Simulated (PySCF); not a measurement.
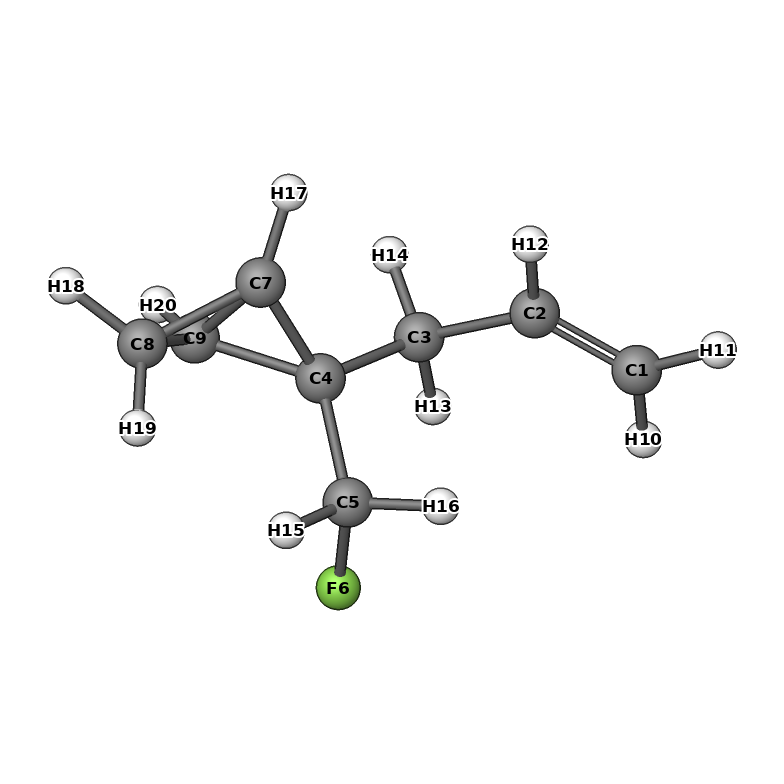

The questions are on Hirshfeld charges. Computed geometry: GFN2-xTB optimisation. No frequency run is at hand to confirm it as a minimum. Method: PBE0/pcSseg-1, gas phase (PySCF 2.14.0).

### Which atom carries the highest charge (most positive or least negative)?

H17, H20 (0.06 e).

### And the lowest?

F6 (−0.13 e).

List the Hirshfeld charges.

```
atom  value (e)
  C1      −0.10
  C2      −0.04
  C3      −0.07
  C4       0.01
  C5       0.02
  F6      −0.13
  C7      −0.06
  C8      −0.08
  C9      −0.05
 H10       0.05
 H11       0.05
 H12       0.04
 H13       0.04
 H14       0.04
 H15       0.04
 H16       0.03
 H17       0.06
 H18       0.05
 H19       0.04
 H20       0.06
```

Timing: the PBE0/pcSseg-1 NMR shielding run behind this (20 atoms in its input) took 74 s on one thread of Arm Neoverse N1, with a peak memory of 0.94 GiB. The host was shared with other jobs, which can slow a run.
